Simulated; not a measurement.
# Al₂GaN₃: zone-centre modes as displacements

Al₂GaN₃ (space group I4̄m2, No. 119). Drawn is one of the zone-centre modes. The arrows give direction and relative size of each atom's displacement. Modes computed with PBEsol by linear response (a plane-wave cutoff of 420 eV and 8 × 8 × 8 k-points), at the computed lattice constants.

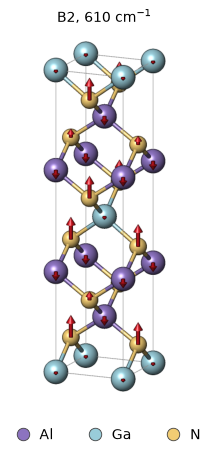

The B2 mode at 610 cm⁻¹: N has 73 % of the kinetic energy. It is active in infrared absorption and Raman scattering. The electric field that a polar vibration sets up near the zone centre splits off a longitudinal mode at a higher frequency, which isn't drawn here.

This is a hypothetical crystal: its structure was drawn up for calculations, not measured.

Run time: 5.2 min on 8 threads of Arm Neoverse V2, shared host (DFPT phonons and Raman tensors, PBEsol, Al2GaN3, 6 atoms, k-mesh 8×8×8, cutoff 420 eV).
